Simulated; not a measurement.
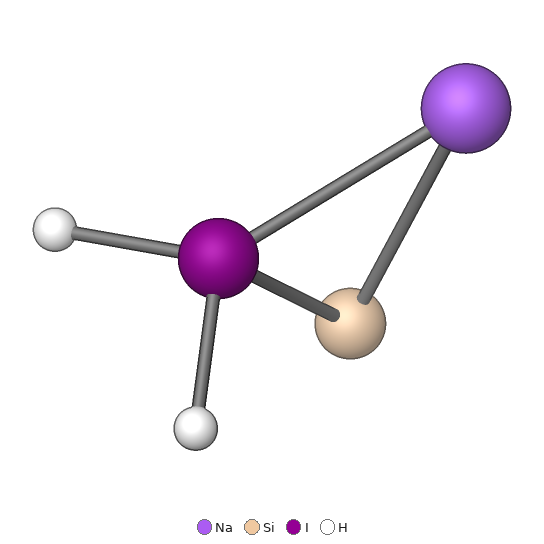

Starting geometry of the run.

Input file:

```yaml
crystal:
  periodic: [false, false, false]
  atoms:
    - {symbol: Na, position_ang: [-1.837080, -0.248833, 1.580302]}
    - {symbol: Si, position_ang: [1.050933, -0.983030, 1.372279]}
    - {symbol: I, position_ang: [-0.219097, 0.337852, -0.554942]}
    - {symbol: H, position_ang: [0.269477, -0.664375, -1.838233]}
    - {symbol: H, position_ang: [0.921853, 1.586519, -0.725421]}
basis:
  gaussian: {orbitals: def2-SVP}
hamiltonian: {xc: pbe, dispersion: d4}
relax: {f_tol: 0.03, max_steps: 250}
```

Command:

```sh
dft run in.yaml --threads 2 --pin off --events-out ev --progress --plain --max-ram 4352MiB
```

Output (its end):

```
803 factors; their error is unknown
mean field -20410.60862943 eV, -750.0760323239 hartree, gradient 1.8e-5 eV, S^2 0.000000; 1 other end points of the search recorded, 0 dependent functions left out
the calculation of the forces begins
reference -20410.60867062 eV, -750.0760338378 hartree; 26, 26 occupied and 43, 43 virtual orbitals, 803 factors
Total energy: -20410.73840419 eV, -750.0808014584 hartree
Atom 0 at    -2.028741    -0.485506     2.171377 Å, force     0.001328    -0.002762     0.004809 eV/Å
Atom 1 at     0.701326    -0.952674     1.515834 Å, force    -0.002065    -0.002133     0.005524 eV/Å
Atom 2 at    -0.044394     0.263357    -0.506672 Å, force    -0.013039     0.002123     0.003351 eV/Å
Atom 3 at     0.485402    -0.411334    -2.173996 Å, force     0.006908     0.001453    -0.006809 eV/Å
Atom 4 at     1.072493     1.614289    -1.172558 Å, force     0.006868     0.001319    -0.006875 eV/Å
Dipole moment:    -1.271989     0.105129     0.533052 e Å
```

Run time: the run behind this (5 atoms in its input) took 11 s on 2 threads of Arm Neoverse V2. The host was shared with other jobs. The program was a development build.
